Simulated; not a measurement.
## 1 ML Ni on Rh(111), fcc site, 1 substrate layers: parallel and opposed starts

Does 1 ML Ni on Rh(111), fcc site, 1 substrate layers prefer parallel or opposed moments?

Main program and level: unnamed code; PBEsol; plane-wave spin-polarised DFT, collinear, PAW, relaxation of atoms; PAW set soft_1.

## Step 1: The starting structure

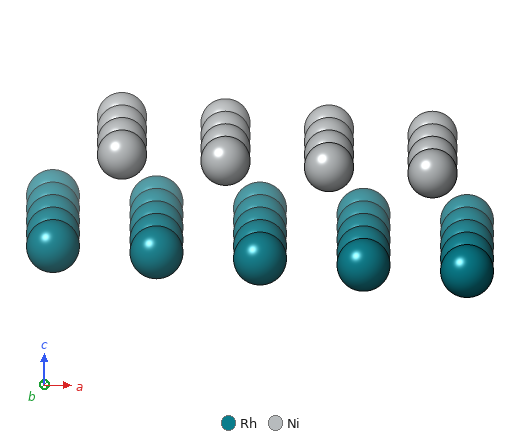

The cell as given, nearly edge on (rhodium blue, nickel light grey). 4×4×1 cells are drawn. Some periodic images of atoms are drawn too.

The cell holds 2 atoms: 1 Rh and 1 Ni. Cell: a = 2.684 Å, b = 2.684 Å, c = 16.065 Å, α = 90.0°, β = 90.0°, γ = 120.0°. pseudomorphic film on a typed substrate lattice, hard-sphere layer spacings, unrelaxed, 14 A of vacuum. Vacuum lies along c.

## Step 2: Coarse relaxation

The free atoms are relaxed at fixed cell.

Contents of input.yaml:

```yaml
crystal:
  lattice:
    - [2.683965, 0.0, 0.0]
    - [-1.341983, 2.324382, 0.0]
    - [0.0, 0.0, 16.065287]
  atoms:
    - { symbol: Rh, position: [0.0, 0.0, 0.435722] }
    - { symbol: Ni, position: [0.666667, 0.333333, 0.564278], spin: 1.0 }
magnetization:
  spin_polarized: true
kpoints:
  mp_grid: { grid: [14, 14, 1] }
hamiltonian:
  xc: pbesol
  pseudopotentials: { kind: paw, paw: { folder: soft_1 }, xc_functional: pbe }
scf:
  occupations: { method: fermi_dirac, width: 0.1 }
  lower_state_search: "off"
relax:
  adjacent_minimum: "off"
  f_tol: 0.05
  max_steps: 40
```

Started as:

```sh
> dft run input.yaml --threads 4 --pin off --max-ram 8192MiB --backend cpu --events-out ev --progress --plain --runs-dir out
```

Numbers of over 12 decimals in the logs are rounded to 6 here.

The program printed:

```text
Warning: the atoms were moved onto the symmetric positions of the space group found under crystal.symmetry.tolerance 1.0e-5 (fractional; no operation is sought that the atoms, as they stand in a round, miss by more than twice it, and no atom is moved by as much as it), and the run uses the moved positions. Before a round's move an operation carried an atom to 1.34e-6 Å from where it should land, the largest such dist [...]
Engine: dft, aarch64-unknown-linux-gnu
Pseudopotentials: kind: paw
Pseudopotential: Rh, paw, valence charge 17, recommended cutoff 420 eV (normal), soft_1/Rh.paw
Pseudopotential: Ni, paw, valence charge 18, recommended cutoff 420 eV (normal), soft_1/Ni.paw
Functional definition: PBEsol
  exchange = pbesol_x
  correlation = pbesol_c
Crystal: 2 atoms, lattice volume = 100.224 Å³
Basis set: ecut = 420 eV, 1991 PW (Γ), exchange–correlation on 36×36×216 points (8 copies of the dense FFT grid, shifted against one another)
Bands: 22, of which v1, the nominal top of the filled ones, is band 18 counted from 1 (17 counted from 0)
Symmetry: 6 space group operations
Space group: P3m1 (ITA 156), of the structure as read, at distance tolerance 4.6e-5 Å
Magnetic group: BNS 156.49 (UNI 1279), of the structure as read, at distance tolerance 4.6e-5 Å
k-points: 24 of 196 (time reversal used)
Non-local potential: Rh, projectors of the file, l = 0: 3, l = 1: 2, l = 2: 2, l = 3: 1
Non-local potential: Ni, projectors of the file, l = 0: 3, l = 1: 2, l = 2: 3, l = 3: 1
PAW form: soft (Blöchl's): semilocal exchange-correlation on the pseudo side does not see the compensation charge
PAW frozen core: Rh, regenerated for the run's functional, and the local potential with it (the file was generated under x = pbe(κ = 0.804, μ = 0.219515), c = pbe(β = 0.066725))
PAW frozen core: Ni, regenerated for the run's functional, and the local potential with it (the file was generated under x = pbe(κ = 0.804, μ = 0.219515), c = pbe(β = 0.066725))
PAW one-centre angular grid: Rh, 590 points (default); XC on 64 Gauss nodes
PAW one-centre angular grid: Ni, 590 points (default); XC on 64 Gauss nodes
Initial density: superposition of atomic densities (neutral atoms: chi_scale 0, normalization atom)
Starting moments: Σ|m| = 1 μB on 1 of 2 sites
Initial wavefunctions: pseudopotential atomic-orbital guess
Functional: x = pbesol(κ = 0.804, μ = 0.123457), c = pbesol(β = 0.046)
SCF iter   1: F=—  HF=-12144.804903 eV  |F-HF|=—  |Δ(HF+E_count)|=         —  Δρ=1.17e-1 (↑4.94e-2 ↓1.17e-1)  dr2=4.82e1  dr2_m=1.52e0  M=0.166 μB ∫|m|=0.192 μB  β_m=0.30  ethr=3.10e-3  ⟨swp⟩=7.0  Hψ=5398  notcnv=0
preconditioner: auto → LDOS  [metal: Δε(μ)=0.009 eV  Ē_g=6.926 eV  σ=0.100 eV  W_gap=0.02  n_scr=10 (ndim 8)  ℏωp=16.2 eV  f_vac=0.636  D(μ)=3.10/eV (n_scr^D=12)]
spin=Collinear: LDOS preconditioning applied to the charge; magnetization (m = ρ↑ − ρ↓) channel mixes plain (no charge-response kernel on spin).
SCF iter   2: F=—  HF=-12142.524682 eV  |F-HF|=—  |Δ(HF+E_count)|=    2.28e0  Δρ=6.26e-2 (↑2.68e-2 ↓6.26e-2)  dr2=2.10e1  dr2_m=4.69e-1  M=0.349 μB ∫|m|=0.371 μB  β_m=0.30  ethr=3.10e-3  ⟨swp⟩=3.0  Hψ=2274  notcnv=0
SCF iter   3: F=—  HF=-12141.831844 eV  |F-HF|=—  |Δ(HF+E_count)|=   6.93e-1  Δρ=4.33e-2 (↑1.79e-2 ↓4.33e-2)  dr2=3.85e0  dr2_m=2.52e-1  M=1.009 μB ∫|m|=1.031 μB  β_m=1.00  ethr=3.10e-3  ⟨swp⟩=2.6  Hψ=2172  notcnv=0
SCF iter   4: F=—  HF=-12141.811973 eV  |F-HF|=—  |Δ(HF+E_count)|=   1.99e-2  Δρ=4.25e-2 (↑8.70e-3 ↓4.25e-2)  dr2=4.24e0  dr2_m=3.16e-1  M=0.763 μB ∫|m|=0.808 μB  β_m=0.30  ethr=3.10e-3  ⟨swp⟩=2.7  Hψ=2012  notcnv=0
SCF iter   5: F=—  HF=-12141.719399 eV  |F-HF|=—  |Δ(HF+E_count)|=   9.26e-2  Δρ=4.49e-3 (↑3.87e-3 ↓4.49e-3)  dr2=1.11e-2  dr2_m=9.88e-3  M=1.048 μB ∫|m|=1.092 μB  β_m=1.00  ethr=3.10e-3  ⟨swp⟩=2.0  Hψ=1332  notcnv=0
[...]
SCF iter  15: F=—  HF=-12141.795429 eV  |F-HF|=—  |Δ(HF+E_count)|=   1.36e-3  Δρ=1.09e-3 (↑6.58e-4 ↓1.09e-3)  dr2=8.21e-4  dr2_m=6.39e-4  M=1.533 μB ∫|m|=1.636 μB  β_m=1.00  ethr=7.11e-7  ⟨swp⟩=2.1  Hψ=1506  notcnv=0
SCF iter  16: F=—  HF=-12141.795819 eV  |F-HF|=—  |Δ(HF+E_count)|=   3.91e-4  Δρ=2.85e-4 (↑2.82e-4 ↓2.85e-4)  dr2=2.25e-5  dr2_m=7.13e-5  M=1.542 μB ∫|m|=1.648 μB  β_m=0.30  ethr=7.11e-7  ⟨swp⟩=1.9  Hψ=1261  notcnv=0
Mixer restart at iter 16: flushing history
spin-set hold released at iteration 16 (site moments' squared step at or under half its running peak, from the soft ceiling on): the magnetisation degrees of freedom join the quasi-Newton model from the next iteration; the mixer history was flushed
SCF iter  17: F=—  HF=-12141.796500 eV  |F-HF|=—  |Δ(HF+E_count)|=   6.81e-4  Δρ=5.56e-4 (↑3.97e-4 ↓5.56e-4)  dr2=2.14e-4  dr2_m=1.89e-4  M=1.549 μB ∫|m|=1.656 μB  β_m=0.65  ethr=6.42e-8  ⟨swp⟩=4.3  Hψ=3457  notcnv=0
SCF iter  18: F=—  HF=-12141.797263 eV  |F-HF|=—  |Δ(HF+E_count)|=   7.62e-4  Δρ=8.82e-4 (↑4.94e-4 ↓8.82e-4)  dr2=9.08e-4  dr2_m=3.74e-4  M=1.564 μB ∫|m|=1.675 μB  β_m=0.82  ethr=6.42e-8  ⟨swp⟩=2.1  Hψ=1957  notcnv=0
SCF iter  19: F=—  HF=-12141.797422 eV  |F-HF|=—  |Δ(HF+E_count)|=   1.59e-4  Δρ=4.18e-4 (↑2.99e-4 ↓4.18e-4)  dr2=3.17e-4  dr2_m=1.77e-5  M=1.577 μB ∫|m|=1.692 μB  β_m=0.74  ethr=6.42e-8  ⟨swp⟩=2.5  Hψ=2137  notcnv=0
SCF iter  20: F=—  HF=-12141.797444 eV  |F-HF|=—  |Δ(HF+E_count)|=   2.23e-5  Δρ=5.36e-4 (↑1.88e-4 ↓5.36e-4)  dr2=2.50e-4  dr2_m=4.97e-5  M=1.576 μB ∫|m|=1.692 μB  β_m=0.60  ethr=6.42e-8  ⟨swp⟩=3.1  Hψ=2293  notcnv=0
SCF iter  21: F=—  HF=-12141.797424 eV  |F-HF|=—  |Δ(HF+E_count)|=   1.98e-5  Δρ=1.78e-4 (↑7.77e-5 ↓1.78e-4)  dr2=1.29e-5  dr2_m=1.25e-5  M=1.577 μB ∫|m|=1.694 μB  β_m=0.80  ethr=6.42e-8  ⟨swp⟩=3.0  Hψ=4134  notcnv=0
SCF iter  22: F=-12141.797425 eV  HF=-12141.797434 eV  |F-HF|=8.56e-6  |Δ(HF+E_count)|=   9.41e-6  Δρ=9.17e-5 (↑4.32e-5 ↓9.17e-5)  dr2=9.50e-6  dr2_m=2.11e-6  M=1.579 μB ∫|m|=1.695 μB  ethr=3.67e-8  ⟨swp⟩=3.1  Hψ=2787  notcnv=0
SCF 1 converged in 22 iterations: F = -12141.797425 eV  dr2 = 9.50e-6
[...]
relax step   1: F+E_penalty+E_count = -12141.79742502 eV  Δ(F+E_penalty+E_count) = +0.000e0 eV  max|allowed force component| = 8.192e-1 eV/Å  Δτ_max = 0.0000 Å  (22 SCF iters, dr2 threshold 6.25e-5 eV, accepted)
[...]
relax step   2: F+E_penalty+E_count = -12141.84949189 eV  Δ(F+E_penalty+E_count) = -5.207e-2 eV  max|allowed force component| = 1.775e-1 eV/Å  Δτ_max = 0.0503 Å  (9 SCF iters, dr2 threshold 4.19e-5 eV, accepted)
[...]
relax step   3: F+E_penalty+E_count = -12141.85151972 eV  Δ(F+E_penalty+E_count) = -2.028e-3 eV  max|allowed force component| = 8.264e-3 eV/Å  Δτ_max = 0.0118 Å  (10 SCF iters, accepted)
SCF converged after 10 iterations
Magnetization: 1.5657 μB (18.2829 up, 16.7171 down)
Absolute magnetization: 1.6707 μB (∫|ρ↑−ρ↓|, with the PAW one-centre terms)
Spin contamination: 0.0198 ħ² per cell (⟨S²⟩ above its minimum at these occupations)
Per-site moments (μB) at R_I (Å): [(0.615247, 1.024550), (0.942753, 1.024550)]
Free energy (F): -12141.851520 eV
Harris-Foulkes:  -12141.851520 eV  (|F-HF|=3.47e-8)
Internal energy: -12141.730985 eV  (E = F + TS)
E sigma→0 (E₀):  -12141.791252 eV
Entropy (-TS):   -0.120535 eV (-60.267 meV/atom)
Fermi energy:    1.179623 eV
--- Per-component energies (eV) ---
  E_band       = -1019.593043
  E_kinetic    = 871.979359
  E_local      = -33176.573345  (includes V_loc(G=0)·N_el)
  E_nonlocal   = 189.406056
  E_hartree    = 16189.521989
  E_xc         = -308.814773
  E_vxc        = -392.684916  (∫ρ·V_xc dr)
  E_paw        = -5164.797351  (= ΣΔE_a)
  E_vpaw       = -890.783557  (= ΣTr[D̂ρ^β])
  E_aug_tail   = 0.001091  (compensation charges beyond the density's cutoff)
  E_ewald      = 9257.072499
  E_core_change = 0.473490  (= ΣΔE_core)
  E_smearing   = -0.120535  (= −TS)
  E_closure    = 0.000000  (closes the sum)
  Σ components = -12141.851520   (vs F -12141.851520, Δ=0.00e0)
--- Forces (eV/Å), atoms counted from 1 ---
  atom   1  Rh     0.00000000    -0.00000000    -0.00828400
  atom   2  Ni     0.00000000    -0.00000000     0.00824316
  max |Σ_I F_I| component: 4.08e-5 eV/Å
--- Relaxed structure (3 steps of the walk, 3 accepted, 0 SCFs on fresh bases) ---
  F+E_penalty+E_count = -12141.85151972 eV   max|allowed force component| = 8.264e-3 eV/Å
  atoms:
    - { symbol: Rh, position: [-1.9359985576461152e-17, -1.935995900033893e-17, 0.439587] }
    - { symbol: Ni, position: [0.666667, 0.333333, 0.560413] }
```

It took 12 s on 4 threads of Arm Neoverse V1, shared host; peak memory 0.46 GiB; 44 s of CPU time.

The steps of the relaxation:

```
step  energy less that of the first step (eV)  largest force component (eV/Å)
   1                                   0.0000                          0.8192
   2                                  -0.0521                          0.1775
   3                                  -0.0541                          0.0083
```

Forces are held to the 6 operations that the run works with; a distortion that breaks them can't arise in this run.

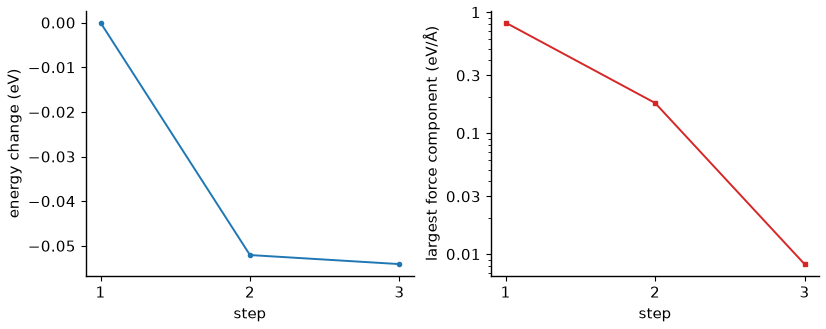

Energy and largest force along the relaxation.

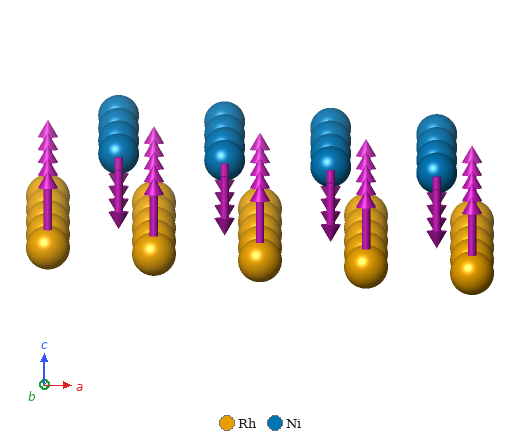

Displacements in the relaxation, exaggerated; the longest in the cell stands for 0.06 Å. 4×4×1 cells are drawn. Some periodic images of atoms are drawn too.

The atoms that moved most (Å):

```csv
atom,dx,dy,dz,length
Rh1,0.000,0.000,0.062,0.062
Ni2,0.000,0.000,-0.062,0.062
```

Final coordinates:

```cif
data_structure
_symmetry_space_group_name_H-M 'P 1'
_symmetry_Int_Tables_number 1
_cell_length_a 2.6840
_cell_length_b 2.6840
_cell_length_c 16.0653
_cell_angle_alpha 90.000
_cell_angle_beta 90.000
_cell_angle_gamma 120.000
_cell_volume 100.22
loop_
_atom_site_label
_atom_site_type_symbol
_atom_site_fract_x
_atom_site_fract_y
_atom_site_fract_z
_atom_site_occupancy
Rh1 Rh 0.00000 0.00000 0.43959 1
Ni2 Ni 0.66667 0.33333 0.56041 1
```

The relaxation ends 27 meV an atom lower, with a largest force component of 0.0083 eV/Å.

## Step 3: Relaxing the structure

Starting from the last geometry, the atoms are relaxed further.

input.yaml, the sections that differ from step 2:

```yaml
crystal:
  lattice:
    - [2.68396507, 2.9e-07, 0.0]
    - [-1.34198279, 2.32438179, 0.0]
    - [0.0, 0.0, 16.065287]
  atoms:
    - { symbol: Rh, position: [0.0, 0.0, 0.43958749] }
    - { symbol: Ni, position: [0.66666667, 0.33333333, 0.56041251], spin: 1.0 }
kpoints:
  mp_grid: { grid: [20, 20, 1] }
relax:
  adjacent_minimum: "off"
  f_tol: 0.01
  max_steps: 60
# magnetization, hamiltonian, scf: as in step 2
```

The program printed:

```text
[...]
Crystal: 2 atoms, lattice volume = 100.224 Å³
Basis set: ecut = 420 eV, 1991 PW (Γ), exchange–correlation on 36×36×216 points (8 copies of the dense FFT grid, shifted against one another)
Bands: 22, of which v1, the nominal top of the filled ones, is band 18 counted from 1 (17 counted from 0)
Symmetry: 6 space group operations
[...]
k-points: 44 of 400 (time reversal used)
[...]
Starting moments: Σ|m| = 1 μB on 1 of 2 sites
[...]
SCF iter   1: F=—  HF=-12144.857117 eV  |F-HF|=—  |Δ(HF+E_count)|=         —  Δρ=1.15e-1 (↑4.78e-2 ↓1.15e-1)  dr2=4.41e1  dr2_m=1.47e0  M=0.192 μB ∫|m|=0.217 μB  β_m=0.30  ethr=3.10e-3  ⟨swp⟩=7.6  Hψ=10403  notcnv=0
[...]
SCF iter  13: F=—  HF=-12141.843769 eV  |F-HF|=—  |Δ(HF+E_count)|=   2.75e-3  Δρ=8.08e-4 (↑7.66e-4 ↓8.08e-4)  dr2=8.11e-6  dr2_m=5.67e-4  M=1.465 μB ∫|m|=1.549 μB  β_m=0.30  ethr=1.28e-6  ⟨swp⟩=2.2  Hψ=3019  notcnv=0
[...]
spin-set hold released at iteration 13 (site moments contracting): the magnetisation degrees of freedom join the quasi-Newton model from the next iteration; the mixer history was flushed
SCF iter  14: F=—  HF=-12141.846323 eV  |F-HF|=—  |Δ(HF+E_count)|=   2.55e-3  Δρ=1.57e-3 (↑1.12e-3 ↓1.57e-3)  dr2=8.89e-4  dr2_m=1.59e-3  M=1.485 μB ∫|m|=1.571 μB  β_m=0.65  ethr=2.32e-8  ⟨swp⟩=3.0  Hψ=4413  notcnv=0
[...]
SCF iter  23: F=-12141.850489 eV  HF=-12141.850489 eV  |F-HF|=7.96e-9  |Δ(HF+E_count)|=   1.53e-8  Δρ=2.67e-6 (↑1.25e-6 ↓2.67e-6)  dr2=1.50e-8  dr2_m=2.00e-9  M=1.585 μB ∫|m|=1.691 μB  ethr=4.75e-10  ⟨swp⟩=2.0  Hψ=5926  notcnv=0
SCF 1 converged in 23 iterations: F = -12141.850489 eV  dr2 = 1.50e-8
[...]
relax step   1: F+E_penalty+E_count = -12141.85048935 eV  Δ(F+E_penalty+E_count) = +0.000e0 eV  max|allowed force component| = 7.315e-3 eV/Å  Δτ_max = 0.0000 Å  (23 SCF iters, dr2 threshold 2.50e-6 eV, accepted)
[...]
SCF 2 converged in 2 iterations: F = -12141.850489 eV  dr2 = 5.29e-9
relax step   2: F+E_penalty+E_count = -12141.85048935 eV  Δ(F+E_penalty+E_count) = -8.269e-9 eV  max|allowed force component| = 7.368e-3 eV/Å  Δτ_max = 0.0000 Å  (2 SCF iters, accepted)
SCF converged after 2 iterations
Magnetization: 1.5851 μB (18.2925 up, 16.7075 down)
Absolute magnetization: 1.6920 μB (∫|ρ↑−ρ↓|, with the PAW one-centre terms)
[...]
Per-site moments (μB) at R_I (Å): [(0.637040, 1.024550), (0.940276, 1.024550)]
Free energy (F): -12141.850489 eV
[...]
Internal energy: -12141.728324 eV  (E = F + TS)
E sigma→0 (E₀):  -12141.789407 eV
Entropy (-TS):   -0.122165 eV (-61.083 meV/atom)
Fermi energy:    1.177587 eV
[...]
--- Forces (eV/Å), atoms counted from 1 ---
  atom   1  Rh     0.00000000     0.00000000    -0.00739538
  atom   2  Ni     0.00000000     0.00000000     0.00734098
  max |Σ_I F_I| component: 5.44e-5 eV/Å
--- Relaxed structure (2 steps of the walk, 2 accepted, 0 SCFs on fresh bases) ---
  F+E_penalty+E_count = -12141.85048935 eV   max|allowed force component| = 7.368e-3 eV/Å
  atoms:
[...]
- { symbol: Ni, position: [0.666667, 0.333333, 0.56041251] }
```

Run time: 13 s. Hardware: 4 threads; peak memory 0.53 GiB; 48 s of CPU time.

No atom moved by 0.005 Å in the relaxation.

## Step 4: Order 1, typed as ferro +

The density is converged from the given moments; the state reached depends on that start.

All moments start parallel, the simplest order.

Edit input.yaml of step 3 so:

```diff
@@ -18,5 +18,6 @@
   lower_state_search: "off"
-relax:
-  adjacent_minimum: "off"
-  f_tol: 0.01
-  max_steps: 60
+checkpoint:
+  write: ground.run
+  compress: false
+  write_wavefunctions: false
+  write_every: 100000
```

The program printed:

```text
[...]
Crystal: 2 atoms, lattice volume = 100.224 Å³
Basis set: ecut = 420 eV, 1991 PW (Γ)
Bands: 22, of which v1, the nominal top of the filled ones, is band 18 counted from 1 (17 counted from 0)
Symmetry: 6 space group operations
[...]
k-points: 44 of 400 (time reversal used)
[...]
Starting moments: Σ|m| = 1 μB on 1 of 2 sites
[...]
SCF iter   1: F=—  HF=-12144.856939 eV  |F-HF|=—  |Δ(HF+E_count)|=         —  Δρ=1.15e-1 (↑4.78e-2 ↓1.15e-1)  dr2=4.41e1  dr2_m=1.48e0  M=0.192 μB ∫|m|=0.217 μB  β_m=0.30  ethr=3.10e-3  ⟨swp⟩=7.6  Hψ=10392  notcnv=0
[...]
SCF iter  23: F=-12141.850483 eV  HF=-12141.850483 eV  |F-HF|=1.15e-10  |Δ(HF+E_count)|=   1.39e-8  Δρ=2.11e-6 (↑1.11e-6 ↓2.11e-6)  dr2=4.85e-9  dr2_m=1.96e-9  M=1.585 μB ∫|m|=1.691 μB  ethr=2.45e-10  ⟨swp⟩=2.0  Hψ=3841  notcnv=0
SCF 1 converged in 23 iterations: F = -12141.850483 eV  dr2 = 4.85e-9
[...]
SCF converged after 23 iterations
Magnetization: 1.5851 μB (18.2925 up, 16.7075 down)
Absolute magnetization: 1.6920 μB (∫|ρ↑−ρ↓|, with the PAW one-centre terms)
[...]
Per-site moments (μB) at R_I (Å): [(0.637038, 1.024550), (0.940269, 1.024550)]
Free energy (F): -12141.850483 eV
[...]
Internal energy: -12141.728318 eV  (E = F + TS)
E sigma→0 (E₀):  -12141.789401 eV
Entropy (-TS):   -0.122165 eV (-61.082 meV/atom)
Fermi energy:    1.177634 eV
[...]
```

Run time: 10 s. Hardware: 4 threads; peak memory 0.5 GiB.

Reading the cycles: dr2 is the Hartree energy of the density residual (eV), the measure of convergence; HF is the Harris–Foulkes estimate of the energy, which meets the free energy F at convergence.

(Continued in part 2 of 2.)

[Logs and program files are shortened in this print: banners, set-up blocks, solver, clock and traceback lines can be left out without a mark of their own.]

[Logs are printed without paths, hosts, clocks, repeated set-up lines and the standing remarks that a program may print on its own settings, such as how far it seeks lower states.]

[Hosts, paths, dates, database ids (printed as entryN), source tags and the programs' standing remarks are cut or masked in the printed files.]

[Where a cell is said to come from a database of computed structures, the database is the Materials Project.]
